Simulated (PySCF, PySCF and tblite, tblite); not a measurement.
# C₆H₁₀Cl₂: a path driven as ring inversion, and NMR exchange, part 3 of 4

PySCF and tblite. Atoms count from 0. The steps go on from the part before.

## Step 17: Single-point energy, saddle of leg 4: CAM-B3LYP/pcSseg-1 in chloroform

Job settings and geometry (Å):

```
{"job": {"kind": "sp", "xc": "CAM-B3LYP", "basis": "pcSseg-1", "solvent": "chloroform", "pop": false}, "charge": 0, "multiplicity": 1}
Cl     0.358086     3.060573    -0.501467
C      0.120752     1.287067    -0.509104
C     -1.090156     0.882984     0.309632
C     -1.447239    -0.552436    -0.060866
C     -0.244580    -1.517995    -0.083386
C      1.174213    -0.935176     0.116657
C      1.353926     0.589010     0.032290
Cl     1.727609     1.243431     1.666091
H     -0.016768     1.011292    -1.559065
H     -0.851607     0.967669     1.370429
H     -1.934169     1.539056     0.095380
H     -1.906745    -0.539384    -1.051426
H     -2.199746    -0.919943     0.637010
H     -0.392656    -2.276716     0.685101
H     -0.259204    -2.042384    -1.039704
H      1.547973    -1.251203     1.090466
H      1.830160    -1.387350    -0.629015
H      2.230151     0.841505    -0.569026
```

Standard output:

```text
coarse grid: 15968 points
cycle   1  E = -1154.7778785931  dE =  1.185e+00  |g| = 4.257e-01  |ddm| = 3.760e+00
cycle   2  E = -1154.7862126616  dE = -8.334e-03  |g| = 4.397e-01  |ddm| = 8.675e-01
cycle   3  E = -1154.8293575181  dE = -4.314e-02  |g| = 4.437e-02  |ddm| = 4.149e-01
cycle   4  E = -1154.8297952047  dE = -4.377e-04  |g| = 2.471e-02  |ddm| = 6.949e-02
cycle   5  E = -1154.8299421173  dE = -1.469e-04  |g| = 4.379e-03  |ddm| = 2.834e-02
cycle   6  E = -1154.8299475472  dE = -5.430e-06  |g| = 1.608e-03  |ddm| = 7.345e-03
final grid: 144464 points
cycle   7  E = -1154.8867105573  dE = -3.804e-05  |g| = 5.215e-03  |ddm| = 1.942e-02
cycle   8  E = -1154.8867102386  dE =  3.187e-07  |g| = 5.480e-03  |ddm| = 9.423e-03
cycle   9  E = -1154.8867175041  dE = -7.265e-06  |g| = 3.679e-04  |ddm| = 4.982e-03
cycle  10  E = -1154.8867175277  dE = -2.365e-08  |g| = 2.242e-04  |ddm| = 5.557e-04
cycle  11  E = -1154.8867175401  dE = -1.236e-08  |g| = 2.673e-05  |ddm| = 2.273e-04
cycle  12  E = -1154.8867175403  dE = -2.376e-10  |g| = 4.923e-06  |ddm| = 4.621e-05
converged SCF energy = -1154.8867175403
```

Run time: 13 s. Hardware: 1 thread of AMD EPYC 9R14, shared host; peak memory 0.8 GiB.

Key values: HOMO -9.57 eV, LUMO 1.49 eV; dipole 4.36 D.

## Step 18: Kinetics and line shapes

Job settings and geometry (Å):

```
{"job": {"smiles": "Cl[C@@H]1CCCC[C@@H]1Cl", "charge": 0, "mult": 1, "motion": "ring", "what": "6-membered ring", "atoms": [1, 2, 3, 4, 5, 6], "ring": [1, 2, 3, 4, 5, 6], "study": "path", "level": {"kind": "nmr", "xc": "CAM-B3LYP", "basis": "pcSseg-1", "solvent": "chloroform"}, "fields": [60, 250, 300], "first": 4, "seed": 992, "kind": "path"}, "charge": 0, "multiplicity": 1}
Cl     0.237566     1.795218     1.745047
C      0.275500     1.415409    -0.003809
C     -1.093399     0.910729    -0.449770
C     -1.425137    -0.431356     0.197343
C     -0.341149    -1.460125    -0.109210
C      1.018838    -0.961272     0.377083
C      1.339109     0.365426    -0.292882
Cl     2.946820     0.956809     0.229799
H      0.526400     2.356481    -0.500505
H     -1.851792     1.651041    -0.191743
H     -1.077674     0.804496    -1.537404
H     -2.390068    -0.782820    -0.170708
H     -1.503267    -0.297297     1.277041
H     -0.576406    -2.405736     0.380783
H     -0.299790    -1.640126    -1.186229
H      0.997018    -0.820409     1.458766
H      1.798885    -1.686745     0.142344
H      1.409787     0.236596    -1.377603
```

Standard output:

```text
stationary points (kcal/mol above the start)
  n  kind          group   xTB      DFT    lowest mode
  0  minimum      C1       0.00     0.00     103.7
  1  saddle       C1      11.01    10.18    -222.3
  2  intermediate C1       6.76     9.09      64.4
  3  saddle       C1       7.66     9.33     -81.4
  4  intermediate C1       5.18     6.57      99.6
  5  intermediate C1       6.00     8.26      55.9
  6  saddle       C1      10.93    12.90    -209.5
  7  minimum      C1       0.00     0.00     103.7

GFN2-xTB energies: T/K, barrier G, reaction G (kcal/mol), k forward, k back (1/s)
 150.00    10.88     0.00   0.000217   0.000217
 200.00    10.90     0.00        2.6        2.6
 250.00    10.95     0.00        729        729
 298.15    11.01     0.00   2.76e+04   2.77e+04
 350.00    11.10     0.00    4.5e+05    4.5e+05
 400.00    11.20     0.00   3.31e+06   3.31e+06
 500.00    11.45     0.00   5.32e+07   5.32e+07

CAM-B3LYP/pcSseg-1 + D3(BJ), IEF-PCM chloroform energies: T/K, barrier G, reaction G (kcal/mol), k forward, k back (1/s)
 150.00    12.85     0.00   5.91e-07   5.91e-07
 200.00    12.87     0.00     0.0356     0.0356
 250.00    12.92     0.00       26.3       26.3
 298.15    12.98     0.00   1.87e+03   1.87e+03
 350.00    13.07     0.00   4.91e+04   4.92e+04
 400.00    13.17     0.00   5.09e+05    5.1e+05
 500.00    13.42     0.00    1.3e+07    1.3e+07
```

Barriers by level (kcal/mol; entropies in cal/(mol K)). Zero-point and thermal terms come from xTB in every row. ΔG‡ leaves symmetry out; the rate counts one path and all 3 saddles; effective ΔG‡, where given, is the barrier that would give that rate by Eyring's equation alone:

| level | ΔE‡ | with zero-point | ΔH‡ | ΔS‡ | ΔG‡ (298 K) | ΔE of reaction | k at 298 K (1/s) | effective ΔG‡ |
| --- | --- | --- | --- | --- | --- | --- | --- | --- |
| GFN2-xTB | 10.93 | 10.92 | 10.69 | -1.1 | 11.01 | 0.00 | 2.8e+04 | 11.39 |
| CAM-B3LYP/pcSseg-1 + D3(BJ), IEF-PCM chloroform | 12.90 | 12.89 | 12.66 | -1.1 | 12.98 | 0.00 | 1.9e+03 | 12.99 |

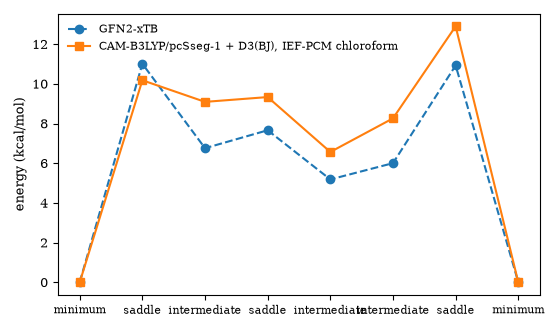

The xTB stationary points, at both levels.

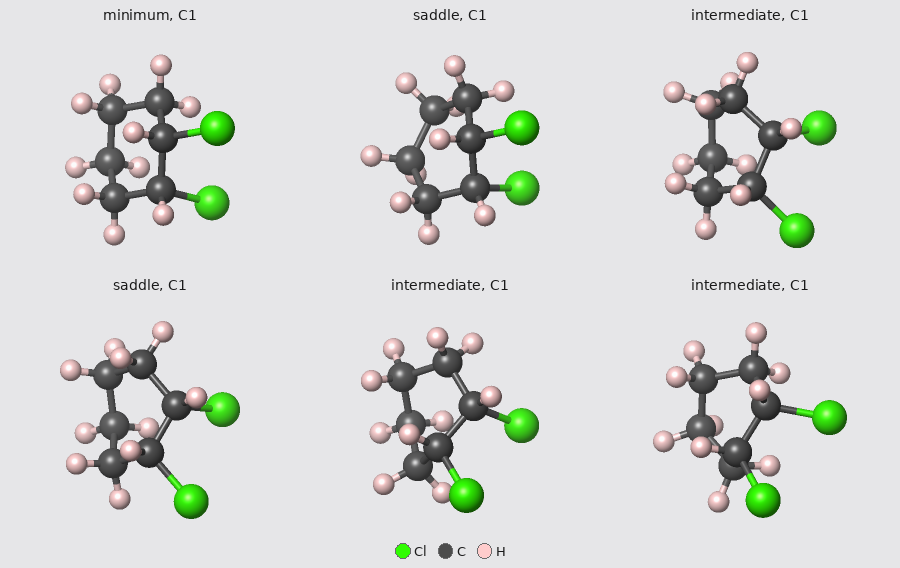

The stationary points in order.

Sites that the driver pairs across this motion, and where their lines would merge (no couplings; faster rotations, inversion at nitrogen or exchange between molecules can average them sooner):

| nucleus | sites: shielding (ppm) | proton frequency (MHz) | spread (Hz) | coalescence (K) | lines at 298 K |
| --- | --- | --- | --- | --- | --- |
| ¹³C | C3: 163.1; C4: 155.5 | 300 | 574 | 293 | 1 |
| ¹³C | C2: 147.1; C5: 150.3 | 300 | 236 | 282 | 1 |
| ¹H | H8: 27.28; H17: 27.68 | 300 | 122 | 274 | 1 |
| ¹H | H11: 30.34; H14: 30.50 | 300 | 46 | 264 | 1 |
| ¹H | H10: 30.00; H16: 29.90 | 300 | 28 | 258 | 1 |
| ¹H | H12: 29.89; H13: 29.97 | 300 | 25 | 257 | 1 |
| ¹H | H9: 29.64; H15: 29.59 | 300 | 15 | 252 | 1 |

## Step 19: Shieldings, start: PBE0/6-311G**

Job settings and geometry (Å):

```
{"job": {"kind": "nmr", "xc": "PBE0", "basis": "6-311G**", "pop": false}, "charge": 0, "multiplicity": 1}
Cl     0.237566     1.795218     1.745047
C      0.275500     1.415409    -0.003809
C     -1.093399     0.910729    -0.449770
C     -1.425137    -0.431356     0.197343
C     -0.341149    -1.460125    -0.109210
C      1.018838    -0.961272     0.377083
C      1.339109     0.365426    -0.292882
Cl     2.946820     0.956809     0.229799
H      0.526400     2.356481    -0.500505
H     -1.851792     1.651041    -0.191743
H     -1.077674     0.804496    -1.537404
H     -2.390068    -0.782820    -0.170708
H     -1.503267    -0.297297     1.277041
H     -0.576406    -2.405736     0.380783
H     -0.299790    -1.640126    -1.186229
H      0.997018    -0.820409     1.458766
H      1.798885    -1.686745     0.142344
H      1.409787     0.236596    -1.377603
```

Standard output:

```text
coarse grid: 15968 points
cycle   1  E = -1154.5139378892  dE =  9.208e-01  |g| = 4.227e-01  |ddm| = 3.403e+00
cycle   2  E = -1154.5049585206  dE =  8.979e-03  |g| = 4.754e-01  |ddm| = 9.428e-01
cycle   3  E = -1154.5593918378  dE = -5.443e-02  |g| = 6.382e-02  |ddm| = 5.162e-01
cycle   4  E = -1154.5600444785  dE = -6.526e-04  |g| = 3.840e-02  |ddm| = 9.135e-02
cycle   5  E = -1154.5603928993  dE = -3.484e-04  |g| = 8.603e-03  |ddm| = 4.646e-02
cycle   6  E = -1154.5604103365  dE = -1.744e-05  |g| = 1.841e-03  |ddm| = 1.320e-02
cycle   7  E = -1154.5604110453  dE = -7.089e-07  |g| = 4.183e-04  |ddm| = 2.456e-03
final grid: 144464 points
cycle   8  E = -1154.5721599981  dE = -6.599e-05  |g| = 8.489e-03  |ddm| = 4.465e-02
cycle   9  E = -1154.5721486103  dE =  1.139e-05  |g| = 1.086e-02  |ddm| = 1.715e-02
cycle  10  E = -1154.5721775227  dE = -2.891e-05  |g| = 1.534e-03  |ddm| = 1.123e-02
cycle  11  E = -1154.5721780485  dE = -5.258e-07  |g| = 3.192e-04  |ddm| = 2.326e-03
cycle  12  E = -1154.5721780709  dE = -2.238e-08  |g| = 9.252e-05  |ddm| = 3.648e-04
cycle  13  E = -1154.5721780729  dE = -1.972e-09  |g| = 2.370e-05  |ddm| = 1.104e-04
cycle  14  E = -1154.5721780730  dE = -1.310e-10  |g| = 2.715e-06  |ddm| = 3.068e-05
converged SCF energy = -1154.5721780730

GIAO shielding tensors (ppm)
atom      isotropic    diamagn.    paramagn.     s11        s22        s33       span
  0 Cl     841.100    1145.316    -304.216    684.069    795.439   1043.793    359.724
  1 C      120.363     241.573    -121.210     89.694    125.633    145.762     56.068
  2 C      152.235     243.138     -90.902    146.248    148.376    162.082     15.835
  3 C      167.989     242.466     -74.477    161.687    166.232    176.047     14.360
  4 C      159.956     242.612     -82.655    155.710    159.724    164.436      8.726
  5 C      156.016     242.369     -86.353    140.170    150.746    177.130     36.960
  6 C      122.263     240.117    -117.855     96.942    119.590    150.257     53.315
  7 Cl     769.773    1144.334    -374.561    565.775    686.158   1057.387    491.612
  8 H       27.694      28.886      -1.192     24.467     25.395     33.222      8.756
  9 H       29.926      29.196       0.730     25.153     28.109     36.516     11.362
 10 H       30.412      29.563       0.850     26.540     27.977     36.720     10.180
 11 H       30.688      29.106       1.581     25.475     28.226     38.361     12.886
 12 H       30.020      28.713       1.307     25.719     29.963     34.380      8.661
 13 H       30.250      28.939       1.311     25.117     28.012     37.621     12.503
 14 H       30.834      29.608       1.226     26.643     28.949     36.910     10.267
 15 H       29.763      28.361       1.402     27.023     29.839     32.427      5.403
 16 H       30.261      29.159       1.102     24.506     30.041     36.234     11.728
 17 H       28.127      28.387      -0.260     22.857     29.662     31.861      9.004
```

Run time: 25 s. Hardware: 1 thread of AMD EPYC 9R14, shared host; peak memory 1 GiB.

Key values: HOMO -8.26 eV, LUMO 0.44 eV; dipole 3.51 D.

## Step 20: Single-point energy, saddle of leg 1: PBE0/6-311G**

Job settings and geometry (Å):

```
{"job": {"kind": "sp", "xc": "PBE0", "basis": "6-311G**", "pop": false}, "charge": 0, "multiplicity": 1}
Cl     0.256901     1.329353     1.944990
C      0.325636     1.378714     0.161103
C     -1.032091     1.043998    -0.432856
C     -1.483212    -0.397136    -0.144896
C     -0.405224    -1.410935     0.302336
C      1.084331    -1.013385     0.202041
C      1.326376     0.371875    -0.373054
Cl     3.001222     0.888597    -0.001465
H      0.622048     2.398163    -0.098587
H     -1.776896     1.743980    -0.052681
H     -0.953938     1.203492    -1.511238
H     -1.973416    -0.775246    -1.042941
H     -2.242750    -0.366938     0.636399
H     -0.600165    -1.660884     1.344891
H     -0.552998    -2.327403    -0.269747
H      1.518820    -1.035018     1.202419
H      1.628398    -1.740430    -0.402086
H      1.256958     0.369201    -1.464629
```

Standard output:

```text
coarse grid: 15968 points
cycle   1  E = -1154.5005714541  dE =  8.957e-01  |g| = 4.109e-01  |ddm| = 3.432e+00
cycle   2  E = -1154.4934138274  dE =  7.158e-03  |g| = 4.551e-01  |ddm| = 9.315e-01
cycle   3  E = -1154.5432997094  dE = -4.989e-02  |g| = 6.504e-02  |ddm| = 5.252e-01
cycle   4  E = -1154.5440129017  dE = -7.132e-04  |g| = 3.690e-02  |ddm| = 9.512e-02
cycle   5  E = -1154.5443337819  dE = -3.209e-04  |g| = 8.551e-03  |ddm| = 4.965e-02
cycle   6  E = -1154.5443509209  dE = -1.714e-05  |g| = 1.809e-03  |ddm| = 1.405e-02
cycle   7  E = -1154.5443516103  dE = -6.894e-07  |g| = 4.313e-04  |ddm| = 2.467e-03
final grid: 144464 points
cycle   8  E = -1154.5563180606  dE = -6.632e-05  |g| = 8.351e-03  |ddm| = 5.124e-02
cycle   9  E = -1154.5563074702  dE =  1.059e-05  |g| = 1.058e-02  |ddm| = 1.790e-02
cycle  10  E = -1154.5563350156  dE = -2.755e-05  |g| = 1.496e-03  |ddm| = 1.210e-02
cycle  11  E = -1154.5563355125  dE = -4.970e-07  |g| = 3.224e-04  |ddm| = 2.464e-03
cycle  12  E = -1154.5563355354  dE = -2.285e-08  |g| = 9.205e-05  |ddm| = 3.704e-04
cycle  13  E = -1154.5563355373  dE = -1.946e-09  |g| = 2.387e-05  |ddm| = 1.196e-04
cycle  14  E = -1154.5563355375  dE = -1.382e-10  |g| = 2.593e-06  |ddm| = 3.159e-05
converged SCF energy = -1154.5563355375
```

Run time: 12 s. Hardware: 1 thread of AMD EPYC 9R14, shared host; peak memory 0.7 GiB.

This run: HOMO -8.31 eV, LUMO 0.46 eV; dipole 3.31 D.

**Single-point energy, minimum 1: PBE0/6-311G****

Job settings and geometry (Å):

```
{"job": {"kind": "sp", "xc": "PBE0", "basis": "6-311G**", "pop": false}, "charge": 0, "multiplicity": 1}
Cl     0.182131     2.816875     0.850749
C      0.298420     1.427816    -0.275718
C     -1.079841     0.802166    -0.503680
C     -1.313142    -0.371986     0.438512
C     -0.317126    -1.500761     0.147488
C      1.022888    -0.959844    -0.370161
C      1.335550     0.410670     0.215818
Cl     1.395016     0.280839     2.001242
H      0.666499     1.860909    -1.210682
H     -1.848750     1.561864    -0.363148
H     -1.141412     0.455454    -1.537794
H     -2.333520    -0.739667     0.325233
H     -1.198433    -0.025387     1.465245
H     -0.151384    -2.073295     1.059835
H     -0.729602    -2.180776    -0.599435
H      1.825749    -1.654666    -0.122427
H      0.996836    -0.854513    -1.457174
H      2.337435     0.741429    -0.069473
```

Standard output:

```text
coarse grid: 15968 points
cycle   1  E = -1154.4962887998  dE =  9.178e-01  |g| = 4.322e-01  |ddm| = 3.432e+00
cycle   2  E = -1154.4827417530  dE =  1.355e-02  |g| = 5.023e-01  |ddm| = 1.041e+00
cycle   3  E = -1154.5442430386  dE = -6.150e-02  |g| = 6.511e-02  |ddm| = 5.827e-01
cycle   4  E = -1154.5448953230  dE = -6.523e-04  |g| = 4.057e-02  |ddm| = 9.307e-02
cycle   5  E = -1154.5452860067  dE = -3.907e-04  |g| = 8.658e-03  |ddm| = 4.914e-02
cycle   6  E = -1154.5453034805  dE = -1.747e-05  |g| = 1.645e-03  |ddm| = 1.370e-02
cycle   7  E = -1154.5453040335  dE = -5.531e-07  |g| = 4.689e-04  |ddm| = 2.335e-03
final grid: 144464 points
cycle   8  E = -1154.5575128145  dE = -7.350e-05  |g| = 8.653e-03  |ddm| = 5.388e-02
cycle   9  E = -1154.5575008623  dE =  1.195e-05  |g| = 1.113e-02  |ddm| = 1.734e-02
cycle  10  E = -1154.5575311341  dE = -3.027e-05  |g| = 1.485e-03  |ddm| = 1.160e-02
cycle  11  E = -1154.5575316174  dE = -4.833e-07  |g| = 3.707e-04  |ddm| = 2.358e-03
cycle  12  E = -1154.5575316486  dE = -3.118e-08  |g| = 9.746e-05  |ddm| = 4.453e-04
cycle  13  E = -1154.5575316508  dE = -2.211e-09  |g| = 2.471e-05  |ddm| = 1.234e-04
cycle  14  E = -1154.5575316509  dE = -1.428e-10  |g| = 3.328e-06  |ddm| = 3.211e-05
converged SCF energy = -1154.5575316509
```

Run time: 12 s. Hardware: 1 thread of AMD EPYC 9R14, shared host; peak memory 0.72 GiB.

Key values: HOMO -8.05 eV, LUMO 0.17 eV; dipole 3.52 D.

## Step 21: Single-point energy, saddle of leg 2: PBE0/6-311G**

Job settings and geometry (Å):

```
{"job": {"kind": "sp", "xc": "PBE0", "basis": "6-311G**", "pop": false}, "charge": 0, "multiplicity": 1}
Cl     0.414652     3.013315     0.322189
C      0.284958     1.372810    -0.392707
C     -1.158473     0.855307    -0.330732
C     -1.281331    -0.436405     0.471820
C     -0.326326    -1.504177    -0.056631
C      1.114607    -0.985192    -0.221037
C      1.307436     0.448888     0.260191
Cl     1.249372     0.529924     2.049215
H      0.591799     1.502206    -1.434983
H     -1.802750     1.616440     0.109462
H     -1.508332     0.677467    -1.349945
H     -2.306715    -0.802552     0.398557
H     -1.075902    -0.239572     1.522211
H     -0.338440    -2.353923     0.625852
H     -0.690778    -1.856173    -1.023400
H      1.813559    -1.625763     0.316974
H      1.398098    -1.006270    -1.275854
H      2.314566     0.793671     0.008817
```

Standard output:

```text
coarse grid: 15968 points
cycle   1  E = -1154.4973933176  dE =  9.056e-01  |g| = 4.284e-01  |ddm| = 3.434e+00
cycle   2  E = -1154.4855531966  dE =  1.184e-02  |g| = 4.922e-01  |ddm| = 1.021e+00
cycle   3  E = -1154.5443496436  dE = -5.880e-02  |g| = 6.560e-02  |ddm| = 5.673e-01
cycle   4  E = -1154.5450248965  dE = -6.753e-04  |g| = 4.028e-02  |ddm| = 9.689e-02
cycle   5  E = -1154.5454111771  dE = -3.863e-04  |g| = 8.497e-03  |ddm| = 4.777e-02
cycle   6  E = -1154.5454280189  dE = -1.684e-05  |g| = 1.746e-03  |ddm| = 1.274e-02
cycle   7  E = -1154.5454286513  dE = -6.324e-07  |g| = 4.418e-04  |ddm| = 2.381e-03
final grid: 144464 points
cycle   8  E = -1154.5571298342  dE = -5.709e-05  |g| = 8.392e-03  |ddm| = 4.845e-02
cycle   9  E = -1154.5571177865  dE =  1.205e-05  |g| = 1.091e-02  |ddm| = 1.666e-02
cycle  10  E = -1154.5571470124  dE = -2.923e-05  |g| = 1.445e-03  |ddm| = 1.112e-02
cycle  11  E = -1154.5571474733  dE = -4.609e-07  |g| = 3.163e-04  |ddm| = 2.123e-03
cycle  12  E = -1154.5571474961  dE = -2.281e-08  |g| = 7.975e-05  |ddm| = 3.627e-04
cycle  13  E = -1154.5571474976  dE = -1.454e-09  |g| = 2.309e-05  |ddm| = 1.023e-04
cycle  14  E = -1154.5571474977  dE = -1.219e-10  |g| = 2.650e-06  |ddm| = 3.061e-05
converged SCF energy = -1154.5571474977
```

It took 12 s on 1 thread of AMD EPYC 9R14, shared host; peak memory 0.69 GiB.

Key values: HOMO -8.03 eV, LUMO 0.24 eV; dipole 3.51 D.

**Single-point energy, minimum 2: PBE0/6-311G****

Job settings and geometry (Å):

```
{"job": {"kind": "sp", "xc": "PBE0", "basis": "6-311G**", "pop": false}, "charge": 0, "multiplicity": 1}
Cl     0.543664     2.998371    -0.493953
C      0.232683     1.236355    -0.551541
C     -1.172689     0.933960    -0.035658
C     -1.288644    -0.528161     0.420836
C     -0.300642    -1.411580    -0.332856
C      1.139219    -1.024674     0.023039
C      1.299149     0.486658     0.228379
Cl     1.180372     0.908093     1.967010
H      0.332512     0.961183    -1.605133
H     -1.397613     1.595137     0.801484
H     -1.888485     1.148277    -0.830468
H     -2.307829    -0.880009     0.258936
H     -1.076115    -0.600628     1.487660
H     -0.465059    -2.458926    -0.077672
H     -0.466002    -1.304641    -1.406727
H      1.444449    -1.533192     0.937977
H      1.813423    -1.345065    -0.773579
H      2.295966     0.817679    -0.071803
```

Standard output:

```text
coarse grid: 15968 points
cycle   1  E = -1154.5044780740  dE =  9.117e-01  |g| = 4.200e-01  |ddm| = 3.443e+00
cycle   2  E = -1154.4956800229  dE =  8.798e-03  |g| = 4.718e-01  |ddm| = 9.792e-01
cycle   3  E = -1154.5492593198  dE = -5.358e-02  |g| = 6.424e-02  |ddm| = 5.451e-01
cycle   4  E = -1154.5499143443  dE = -6.550e-04  |g| = 3.900e-02  |ddm| = 1.004e-01
cycle   5  E = -1154.5502743424  dE = -3.600e-04  |g| = 8.495e-03  |ddm| = 5.161e-02
cycle   6  E = -1154.5502912402  dE = -1.690e-05  |g| = 1.850e-03  |ddm| = 1.360e-02
cycle   7  E = -1154.5502919614  dE = -7.212e-07  |g| = 4.220e-04  |ddm| = 2.456e-03
final grid: 144464 points
cycle   8  E = -1154.5620375653  dE = -7.708e-05  |g| = 8.245e-03  |ddm| = 5.904e-02
cycle   9  E = -1154.5620273145  dE =  1.025e-05  |g| = 1.047e-02  |ddm| = 1.714e-02
cycle  10  E = -1154.5620540762  dE = -2.676e-05  |g| = 1.533e-03  |ddm| = 1.164e-02
cycle  11  E = -1154.5620545996  dE = -5.233e-07  |g| = 3.274e-04  |ddm| = 2.457e-03
cycle  12  E = -1154.5620546229  dE = -2.330e-08  |g| = 9.969e-05  |ddm| = 3.926e-04
cycle  13  E = -1154.5620546252  dE = -2.303e-09  |g| = 2.486e-05  |ddm| = 1.267e-04
cycle  14  E = -1154.5620546253  dE = -1.423e-10  |g| = 3.353e-06  |ddm| = 3.653e-05
converged SCF energy = -1154.5620546253
```

Wall time 12 s (1 thread of AMD EPYC 9R14, shared host); peak memory 0.72 GiB.

This run: HOMO -8.20 eV, LUMO 0.35 eV; dipole 3.45 D.

[end of part 3 of 4]
